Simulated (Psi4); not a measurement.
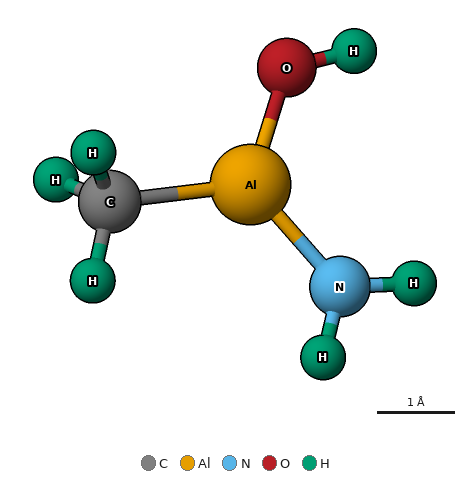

Figure 1. The structure as given in the input (ball-and-stick view, seen at a tilt). Sticks mark near contacts. Bond lengths as drawn: Al–C 1.94 Å, Al–N 1.77 Å, Al–O 1.70 Å, C–H 1.09 Å, H–N 1.01 Å and H–O 0.95 Å.

Molecular dynamics of CH6AlNO (part 1 of 2)

- system: CH6AlNO, SMILES [CH3][Al]([NH2])[OH]
- method: PBE/6-31G*, RKS (Psi4 1.11)

The geometry comes from this level: PBE0-D4/def2-TZVP.

Input (ch6alno_ase.py):
```python
import numpy as np
from ase.calculators.psi4 import Psi4
from ase.io import read
from ase import units
from ase.md.velocitydistribution import MaxwellBoltzmannDistribution, Stationary
from ase.md.verlet import VelocityVerlet

atoms = read('ch6alno.xyz')
calc = Psi4(atoms=atoms, method='pbe', basis='6-31G*', memory='1600MB', num_threads=1, charge=0, multiplicity=1, label='calc')
atoms.calc = calc

MaxwellBoltzmannDistribution(atoms, temperature_K=1000.0, rng=np.random.default_rng(458))
Stationary(atoms)
dyn = VelocityVerlet(atoms, 0.25 * units.fs)
def show():
    ep, ek = atoms.get_potential_energy(), atoms.get_kinetic_energy()
    print(f'step {dyn.nsteps:3d}  Epot {ep:14.6f}  Ekin {ek:9.6f}  Etot {ep + ek:14.6f} eV  T {atoms.get_temperature():7.1f} K')
dyn.attach(show)
dyn.run(25)
```

File ch6alno.xyz:
```
10
CH6AlNO
C     -1.256300     1.059400    -0.079900
Al     0.360100    -0.011800    -0.153900
N      0.497500    -1.553400     0.706800
O      1.665800     0.571500    -1.074400
H     -1.627800     1.276900    -1.085300
H     -1.064700     2.023600     0.399900
H     -2.058000     0.565600     0.474700
H     -0.239800    -1.950800     1.265800
H      1.301300    -2.159000     0.719500
H      2.504900     0.126700    -1.170100
```

Launched with:
```bash
python ch6alno_ase.py
```

Output:
```
gradient() will perform analytic gradient computation.

   => Loading Basis Set <=

    Name: 6-31G*
    Role: ORBITAL
    Keyword: BASIS

         ---------------------------------------------------------
                                   SCF
                              RKS Reference
                        1 Threads,   1525 MiB Core
         ---------------------------------------------------------

  ==> Geometry <==

    Molecular point group: c1
    Full point group: C1

    Geometry (in Angstrom), charge = 0, multiplicity = 1:

       Center              X                  Y                   Z               Mass
    ------------   -----------------  -----------------  -----------------  -----------------
         C           -1.562848958591     0.982516320088     0.115058357239    12.000000000000
         AL           0.027333604072     0.046302326555    -0.006288320269    26.981538530000
         N            0.049125935721    -1.558448023294     0.821787606885    14.003074004430
         O            1.314973310859     0.553388180423    -0.907742519433    15.994914619570
         H           -2.166228128595     1.233957845925    -0.804969009641     1.007825032230
         H           -1.484817876944     1.964270400973     0.626921468832     1.007825032230
         H           -2.477841501850     0.531888649595     0.602265221611     1.007825032230
         H           -0.681591617203    -1.912447803307     1.389760405239     1.007825032230
         H            0.866254320076    -2.130587853296     1.110912098908     1.007825032230
         H            2.268869442683     0.245607925411    -1.138191471457     1.007825032230

  Running in c1 symmetry.

  Rotational constants: A =      0.20423  B =      0.18950  C =      0.10021 [cm^-1]
  Rotational constants: A =   6122.55575  B =   5681.02366  C =   3004.30987 [MHz]
  Nuclear repulsion =  158.639437587018449

  Charge       = 0
  Multiplicity = 1
  Electrons    = 40
  Nalpha       = 20
  Nbeta        = 20

  ==> Algorithm <==

  SCF Algorithm Type is DF.
  DIIS enabled.
  MOM disabled.
  Fractional occupation disabled.
  Guess Type is SAD.
  Energy threshold   = 1.00e-08
  Density threshold  = 1.00e-08
  Integral threshold = 1.00e-12

  ==> Primary Basis <==

  Basis Set: 6-31G*
    Blend: 6-31G*
    Number of shells: 38
    Number of basis functions: 76
    Number of Cartesian functions: 76
    Spherical Harmonics?: false
    Max angular momentum: 2

  ==> DFT Potential <==

   => LibXC <=

    Version 7.1.2

   => Composite Functional: PBE <=

    PBE GGA Exchange-Correlation Functional

    Deriv               =              1
    GGA                 =           TRUE
    Meta                =          FALSE

    Exchange Hybrid     =          FALSE
    MP2 Hybrid          =          FALSE

   => Exchange Functionals <=

    1.0000     XC_GGA_X_PBE

   => Correlation Functionals <=

    1.0000     XC_GGA_C_PBE

   => LibXC Density Thresholds  <==

    XC_GGA_C_PBE:  1.00E-12
    XC_GGA_X_PBE:  1.00E-15

   => Molecular Quadrature <=

    Radial Scheme          =       TREUTLER
    Pruning Scheme         =           NONE
    Nuclear Scheme         =       TREUTLER

    Blocking Scheme        =         OCTREE
    BS radius alpha        =              1
    Pruning alpha          =              1
    Radial Points          =             75
    Spherical Points       =            302
    Total Points           =         216894
    Total Blocks           =           1662
    Max Points             =            256
    Max Functions          =             75
    Weights Tolerance      =       1.00E-15

   => Loading Basis Set <=

    Name: (6-31G* AUX)
    Role: JKFIT
    Keyword: DF_BASIS_SCF

  ==> Integral Setup <==

  DFHelper Memory: AOs need 0.026 GiB; user supplied 0.750 GiB.
  SCF_SUBTYPE=INCORE selected. In-core MEM_DF algorithm will be used.
  Using in-core AOs.

  ==> MemDFJK: Density-Fitted J/K Matrices <==

    J tasked:                   Yes
    K tasked:                    No
    wK tasked:                   No
    Memory [MiB]:               767
    Algorithm:                 Core
    Schwarz Cutoff:           1E-12
    Mask sparsity (%):       0.4501
    Fitting Condition:        1E-10

   => Auxiliary Basis Set <=

  Basis Set: (6-31G* AUX)
    Blend: CC-PVDZ-JKFIT
    Number of shells: 162
    Number of basis functions: 523
    Number of Cartesian functions: 523
    Spherical Harmonics?: false
    Max angular momentum: 3

  Cached 100.0% of DFT collocation blocks in 0.368 [GiB].

  Minimum eigenvalue in the overlap matrix is 9.2971157048E-03.
  Reciprocal condition number of the overlap matrix is 1.4580670484E-03.
    Using symmetric orthogonalization.

  ==> Pre-Iterations <==

  SCF Guess: Superposition of Atomic Densities via on-the-fly atomic UHF (no occupation information).

   -------------------------
    Irrep   Nso     Nmo
   -------------------------
     A         76      76
   -------------------------
    Total      76      76
   -------------------------

  ==> Iterations <==

                           Total Energy        Delta E     RMS |[F,P]|

   @DF-RKS iter SAD:  -413.03659411960155   -4.13037e+02   0.00000e+00
   @DF-RKS iter   1:  -412.95282985617558    8.37643e-02   1.84207e-02 DIIS/ADIIS
   @DF-RKS iter   2:  -410.88559878178995    2.06723e+00   3.01444e-02 DIIS/ADIIS
   @DF-RKS iter   3:  -413.78228264774521   -2.89668e+00   3.40183e-03 DIIS/ADIIS
   @DF-RKS iter   4:  -413.79245390935819   -1.01713e-02   3.03119e-03 DIIS/ADIIS
   @DF-RKS iter   5:  -413.81857318438620   -2.61193e-02   2.81228e-04 DIIS/ADIIS
   @DF-RKS iter   6:  -413.81870579840722   -1.32614e-04   2.45181e-04 DIIS/ADIIS
   @DF-RKS iter   7:  -413.81884694970495   -1.41151e-04   4.39543e-05 DIIS
   @DF-RKS iter   8:  -413.81885204916142   -5.09946e-06   6.06396e-06 DIIS
   @DF-RKS iter   9:  -413.81885215158803   -1.02427e-07   1.67189e-06 DIIS
   @DF-RKS iter  10:  -413.81885216035249   -8.76446e-09   3.50752e-07 DIIS
   @DF-RKS iter  11:  -413.81885216071379   -3.61297e-10   4.48913e-08 DIIS
   @DF-RKS iter  12:  -413.81885216072004   -6.25278e-12   7.28924e-09 DIIS
  Energy and wave function converged.

  ==> Post-Iterations <==

   Electrons on quadrature grid:
      Ntotal   =   40.0000456670 ; deviation = 4.567e-05

    Orbital Energies [Eh]
    ---------------------

    Doubly Occupied:

       1A    -55.354142     2A    -18.748740     3A    -13.956684
       4A     -9.864329     5A     -3.898203     6A     -2.504839
       7A     -2.499979     8A     -2.497570     9A     -0.855768
      10A     -0.726589    11A     -0.601713    12A     -0.440700
      13A     -0.391942    14A     -0.352784    15A     -0.337758
      16A     -0.302253    17A     -0.270312    18A     -0.255036
      19A     -0.252659    20A     -0.187309

    Virtual:

      21A     -0.011823    22A      0.016004    23A      0.040369
      24A      0.063009    25A      0.109226    26A      0.111484
      27A      0.118428    28A      0.137739    29A      0.164579
      30A      0.187937    31A      0.221514    32A      0.232284
      33A      0.331446    34A      0.362848    35A      0.463379
      36A      0.515895    37A      0.539338    38A      0.640289
      39A      0.685933    40A      0.711102    41A      0.723776
      42A      0.753576    43A      0.766641    44A      0.776675
      45A      0.812333    46A      0.842382    47A      0.861608
      48A      0.907764    49A      0.927196    50A      0.937708
      51A      0.957098    52A      0.960336    53A      1.049008
      54A      1.097507    55A      1.169418    56A      1.258958
      57A      1.324366    58A      1.644444    59A      1.686119
      60A      1.708867    61A      1.742467    62A      1.795481
      63A      1.815480    64A      1.888058    65A      2.013137
      66A      2.083122    67A      2.145793    68A      2.154381
      69A      2.189518    70A      2.210386    71A      2.339169
      72A      2.398379    73A      2.520781    74A      3.605189
      75A      3.635868    76A      4.089114

    Final Occupation by Irrep:
              A
    DOCC [    20 ]
    NA   [    20 ]
    NB   [    20 ]

  @DF-RKS Final Energy:  -413.81885216072004

   => Energetics <=

    Nuclear Repulsion Energy =            158.6394375870184490
    One-Electron Energy =                -886.7530482269364711
    Two-Electron Energy =                 355.8141339104446388
    DFT Exchange-Correlation Energy =     -41.5193754312466154
    Empirical Dispersion Energy =           0.0000000000000000
    VV10 Nonlocal Energy =                  0.0000000000000000
    Total Energy =                       -413.8188521607200414

Computation Completed

Properties will be evaluated at   0.000000,   0.000000,   0.000000 [a0]

Properties computed using the SCF density matrix

 Multipole Moments:

 ------------------------------------------------------------------------------------
     Multipole            Electronic (a.u.)      Nuclear  (a.u.)        Total (a.u.)
 ------------------------------------------------------------------------------------

 L = 1.  Multiply by 2.5417464519 to convert [e a0] to [Debye]
 Dipole X            :          3.7675569           -3.4647074            0.3028495
 Dipole Y            :         -0.2178072           -0.0988580           -0.3166651
 Dipole Z            :         -1.3405470            1.6740588            0.3335118
 Magnitude           :                                                    0.5506585

 ------------------------------------------------------------------------------------

	total time  =          4 seconds =       0.07 minutes

         ------------------------------------------------------------
                                   SCF GRAD
         ------------------------------------------------------------

  ==> Geometry <==

    Molecular point group: c1
    Full point group: C1

    Geometry (in Angstrom), charge = 0, multiplicity = 1:
```

Run time: the Psi4 run behind this (10 atoms in its input) needed 2.2 min (wall time) on one thread of Intel Xeon 6975P-C (Granite Rapids). The host was shared with other jobs, which can slow a run.
